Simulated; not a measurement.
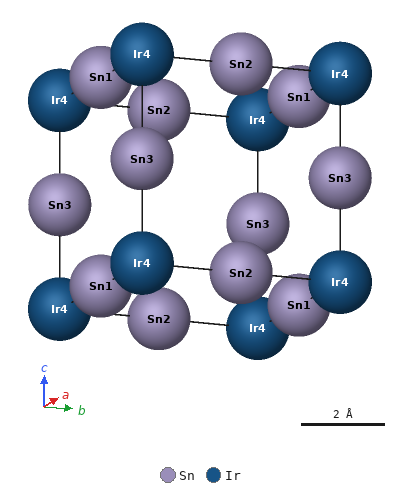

Fig. 1: The structure as given in the input (spheres-only view of the cell of the calculation, seen at an oblique angle; atoms are numbered from 1 in the order of the input).

**Single-point calculation of Sn$_{3}$Ir**

Sn$_{3}$Ir (Pm-3m, 4 atoms in the cell), computed with DFT, LDA, dispersion d3bjatm, plane waves, PAW, no spin polarisation.

The structure was made by swapping elements on the sites of another compound; it need not be a known phase. Figures and captions count atoms from 1; the log counts them from 0 in places.

**Input**
```yaml
crystal:
  lattice:
    - [5.2175384659, 0.0, 0.0]
    - [0.0, 5.2175384659, 0.0]
    - [0.0, 0.0, 5.2175384659]
  atoms:
    - { symbol: Sn, position: [0.5, 0.0, 0.0] }
    - { symbol: Sn, position: [0.0, 0.5, 0.0] }
    - { symbol: Sn, position: [0.0, 0.0, 0.5] }
    - { symbol: Ir, position: [0.0, 0.0, 0.0] }
kpoints:
  mp_grid: { grid: [12, 12, 12] }
hamiltonian:
  xc: lda
  dispersion: d3bjatm
scf:
  occupations: { method: gaussian, width: 0.1 }
output:
  forces: true
  eigenvalues: true
  stress: true
```

Run on 1 thread of Intel Xeon (Granite Rapids), 192 GiB of memory available, shared host.

Command:
```bash
dft run input.yaml --threads 1 --pin off --max-ram 2560MiB --backend cpu --events-out ev --progress --plain --runs-dir out
```

**The program's output**
```
Warning: the engine holds no damping parameters fitted to this dispersion correction and functional, so the run takes those fitted to pbe (hamiltonian.dispersion, under Limitations)
Engine: dft, x86_64-unknown-linux-gnu
Pseudopotentials: kind: paw
Pseudopotential: Sn, paw, valence charge 14, recommended cutoff 420 eV (normal), Sn.paw
Pseudopotential: Ir, paw, valence charge 17, recommended cutoff 420 eV (normal), Ir.paw
Functional definition: SPW92
  exchange = slater_x
  correlation = pw_c
Crystal: 4 atoms, lattice volume = 142.036 Å³
Basis set: ecut = 420 eV, 2801 PW (Γ)
Bands: 36, of which v1, the nominal top of the filled ones, is band 30 counted from 1 (29 counted from 0)
Symmetry: 48 space group operations
Space group: Pm-3m (ITA 221), of the structure as read, at distance tolerance 5.2e-5 Å
k-points: 84 of 1728
Non-local potential: Sn, projectors of the file, l = 0: 2, l = 1: 2, l = 2: 2, l = 3: 2
Non-local potential: Ir, projectors of the file, l = 0: 3, l = 1: 2, l = 2: 2, l = 3: 1
PAW form: soft (Blöchl's): semilocal exchange-correlation on the pseudo side does not see the compensation charge
PAW frozen core: Sn, regenerated for the run's functional, and the local potential with it (the file was generated under x = pbe(κ = 0.804, μ = 0.2195149727645171), c = pbe(β = 0.06672455060314922))
PAW frozen core: Ir, regenerated for the run's functional, and the local potential with it (the file was generated under x = pbe(κ = 0.804, μ = 0.2195149727645171), c = pbe(β = 0.06672455060314922))
PAW one-centre angular grid: Sn, 590 points (default); XC on 64 Gauss nodes
PAW one-centre angular grid: Ir, 590 points (default); XC on 64 Gauss nodes
Initial density: superposition of atomic densities (neutral atoms: chi_scale 0, normalization atom), corrected by the library's trained network
Initial wavefunctions: pseudopotential atomic-orbital guess
Functional: x = slater, c = lda
SCF iter   1: F=—  HF=-29301.046650 eV  |F-HF|=—  |Δ(HF+E_count)|=         —  Δρ=6.24e-3  dr2=5.50e-2  ethr=1.77e-3  ⟨swp⟩=6.4  Hψ=12239  notcnv=0
preconditioner: auto → LDOS  [metal: Δε(μ)=0.001 eV  Ē_g=16.440 eV  σ=0.100 eV  W_gap=0.00  n_scr=26 (ndim 8)  ℏωp=22.3 eV  f_vac=0.150  D(μ)=7.53/eV (n_scr^D=80)  β→1.0]
SCF iter   2: F=—  HF=-29301.042661 eV  |F-HF|=—  |Δ(HF+E_count)|=   3.99e-3  Δρ=2.91e-3  dr2=1.09e-2  ethr=9.33e-5  ⟨swp⟩=2.0  Hψ=6289  notcnv=0  defer=95
SCF iter   3: F=—  HF=-29301.039499 eV  |F-HF|=—  |Δ(HF+E_count)|=   3.16e-3  Δρ=1.35e-3  dr2=4.94e-3  ethr=1.86e-5  ⟨swp⟩=2.0  Hψ=5094  notcnv=0  defer=95
SCF iter   4: F=—  HF=-29301.038792 eV  |F-HF|=—  |Δ(HF+E_count)|=   7.07e-4  Δρ=7.28e-4  dr2=1.18e-3  ethr=8.37e-6  ⟨swp⟩=2.0  Hψ=5106  notcnv=0  defer=95
SCF iter   5: F=—  HF=-29301.038679 eV  |F-HF|=—  |Δ(HF+E_count)|=   1.13e-4  Δρ=1.64e-4  dr2=7.51e-5  ethr=2.01e-6  ⟨swp⟩=2.5  Hψ=3584  notcnv=0  defer=95
SCF iter   6: F=—  HF=-29301.038658 eV  |F-HF|=—  |Δ(HF+E_count)|=   2.04e-5  Δρ=5.69e-5  dr2=9.09e-6  ethr=1.27e-7  ⟨swp⟩=2.3  Hψ=5039  notcnv=0  defer=95
SCF iter   7: F=—  HF=-29301.038657 eV  |F-HF|=—  |Δ(HF+E_count)|=   1.03e-6  Δρ=1.59e-5  dr2=1.05e-6  ethr=1.54e-8  ⟨swp⟩=2.0  Hψ=3165  notcnv=0  defer=95
SCF iter   8: F=-29301.038657 eV  HF=-29301.038657 eV  |F-HF|=7.81e-9  |Δ(HF+E_count)|=   9.18e-8  Δρ=3.82e-6  dr2=2.43e-8  ethr=1.69e-10  ⟨swp⟩=8.8  Hψ=13872  notcnv=0
WARN: dispersion: an atom stands within reach of a switch of its C6 between two reference coordination numbers of its element: through that C6 alone, e_disp changes by 0.025 eV or more while the distances to its neighbours run over a stretch of 0.05 Å that contains this geometry (sites counted from 0 in the run's list of atoms or, in a supercell that it derives, in that cell's: here a list of 4) — site 0 (Sn): coordination number 3.523 (about 3.25 to 3.80 with every neighbour 0.05 Å farther or nearer), switch near 3.419 between the references 3.912 (weight 0.69) and 2.926 (weight 0.31), e_disp changing by some 0.03 eV; site 1 (Sn): coordination number 3.523 (about 3.25 to 3.80 with every neighbour 0.05 Å farther or nearer), switch near 3.419 between the references 3.912 (weight 0.69) and 2.926 (weight 0.31), e_disp changing by some 0.03 eV; site 2 (Sn): coordination number 3.523 (about 3.25 to 3.80 with every neighbour 0.05 Å farther or nearer), switch near 3.419 between the references 3.912 (weight 0.69) and 2.926 (weight 0.31), e_disp changing by some 0.03 eV; some 0.09 eV in sum. This is how the published method behaves, and the energy and the forces stay consistent. Where you compare this geometry's total energy with another's, compare their components.e_disp too, and, where the geometries are yours to choose, keep both on one side of the switch, which a site's coordination number tells: a relaxation that ends in reach of it can search the other side under relax.adjacent_minimum: search, except where no move that the cell, the constraints and the symmetry allow carries the atom there
SCF 1 converged in 8 iterations: F = -29301.038657 eV  dr2 = 2.43e-8
  greatest PAW one-centre occupation: 1.000 electrons in one spin orbital (limit 2), on the Ir atom at site 3 (counted from 0), in its partial waves of l = 0
SCF converged after 8 iterations
Free energy (F): -29301.038657 eV
Harris-Foulkes:  -29301.038657 eV  (|F-HF|=7.81e-9)
Internal energy: -29300.999148 eV  (E = F + TS)
E sigma→0 (E₀):  -29301.018903 eV
Entropy (-TS):   -0.039509 eV (-9.877 meV/atom)
Fermi energy:    7.462126 eV
--- Per-component energies (eV) ---
  E_band       = -787.501668
  E_kinetic    = 1185.610064
  E_local      = -7080.808790  (includes V_loc(G=0)·N_el)
  E_nonlocal   = -2.975559
  E_hartree    = 3502.746771
  E_xc         = -1399.961252
  E_vxc        = -591.059508  (∫ρ·V_xc dr)
  E_paw        = -20938.148492  (= ΣΔE_a)
  E_vpaw       = -1303.748762  (= ΣTr[D̂ρ^β])
  E_aug_tail   = 0.000055  (compensation charges beyond the density's cutoff)
  E_ewald      = -4568.036913
  E_disp       = -1.111329  (pairwise vdW)
  E_core_change = 1.686297  (= ΣΔE_core)
  E_smearing   = -0.039509  (= −TS)
  E_closure    = -0.000000  (closes the sum)
  Σ components = -29301.038657   (vs F -29301.038657, Δ=0.00e0)
--- Forces (eV/Å), atoms counted from 1 ---
  atom   1  Sn     0.00000000     0.00000000    -0.00000000
  atom   2  Sn     0.00000000     0.00000000     0.00000000
  atom   3  Sn     0.00000000    -0.00000000    -0.00000000
  atom   4  Ir     0.00000000     0.00000000     0.00000000
  max |Σ_I F_I| component: 8.84e-29 eV/Å
--- Stress (GPa, compression-positive) ---
       -2.696387       0.000000       0.000000
        0.000000      -2.696387       0.000000
        0.000000       0.000000      -2.696387
  P = ⅓ Tr σ = -2.6964 GPa (-26.964 kbar)
--- Band table (eV; the first three rows and the last of 84) ---
  k-point 0: bands = ["-84.7652", "-41.6538", "-41.6538", "-41.6538", "-14.5180", "-14.5180", "-14.4999", "-14.4999", "-14.4999", "-14.4890", "-14.4683", "-14.4450", "-14.4450", "-14.4393", "-14.4393", "-14.4393", "-14.3337", "-14.3337", "-14.3337", "-2.7295", "0.1474", "0.1474", "4.6287", "4.6287", "4.6287", "4.6616", "4.6616", "4.6616", "7.0653", "7.0653", "8.4039", "8.7803", "8.7803", "8.7803", "10.1295", "10.1295"]
  k-point 1: bands = ["-84.7652", "-41.6540", "-41.6538", "-41.6538", "-14.5179", "-14.5172", "-14.4998", "-14.4998", "-14.4997", "-14.4873", "-14.4690", "-14.4450", "-14.4432", "-14.4394", "-14.4375", "-14.4375", "-14.3354", "-14.3354", "-14.3337", "-2.6971", "0.1289", "0.1515", "4.4231", "4.4884", "4.4884", "4.6620", "4.8051", "4.8051", "7.0692", "7.1681", "8.5289", "8.6838", "8.7914", "8.7914", "9.9818", "10.0929"]
  k-point 2: bands = ["-84.7652", "-41.6545", "-41.6538", "-41.6538", "-14.5177", "-14.5150", "-14.4993", "-14.4993", "-14.4992", "-14.4831", "-14.4711", "-14.4450", "-14.4400", "-14.4376", "-14.4322", "-14.4322", "-14.3405", "-14.3405", "-14.3337", "-2.6032", "0.0714", "0.1628", "3.9724", "4.3445", "4.3445", "4.6629", "4.9583", "4.9583", "7.0815", "7.2995", "8.4444", "8.7804", "8.8179", "8.8179", "9.8561", "10.0000"]
  k-point 83: bands = ["-84.7651", "-41.6566", "-41.6566", "-41.6566", "-14.5166", "-14.5069", "-14.5069", "-14.5069", "-14.4877", "-14.4877", "-14.4186", "-14.4186", "-14.4186", "-14.3821", "-14.3821", "-14.3821", "-14.3655", "-14.3655", "-14.3655", "0.1203", "0.1203", "0.1203", "1.0767", "3.0944", "3.0944", "3.1606", "3.1606", "3.1606", "7.1680", "7.1680", "7.1680", "9.7111", "11.4604", "11.4604", "11.4604", "14.6609"]
```

**Summary**

```json
{"quantity": "outcome", "value": "converged"}
{"quantity": "space group (tolerance 0.01 Å)", "value": "Pm-3m (221)"}
{"quantity": "electrons treated", "value": "59"}
{"quantity": "free energy", "value": "−29301.0387 eV"}
{"quantity": "Fermi energy", "value": "7.462 eV"}
{"quantity": "gap on the k-point mesh", "value": "none (metallic)"}
{"quantity": "pressure", "value": "−2.70 GPa"}
{"quantity": "largest force (length of the vector)", "value": "under 0.001 eV/Å"}
{"quantity": "wall time", "value": "11 s"}
{"quantity": "peak memory", "value": "0.59 GiB"}
```

**Remarks**

Settings chosen away from the usual ones: hamiltonian.dispersion set to d3bjatm; kpoints.mp_grid.grid set to [12, 12, 12] (from [10, 10, 10]); hamiltonian.xc set to lda (from pbe); basis.ecutwfc removed. Notes on the run: the dispersion correction has no parameters fitted for this combination and takes those fitted for PBE. Spin–orbit coupling is left out, which matters for Ir.
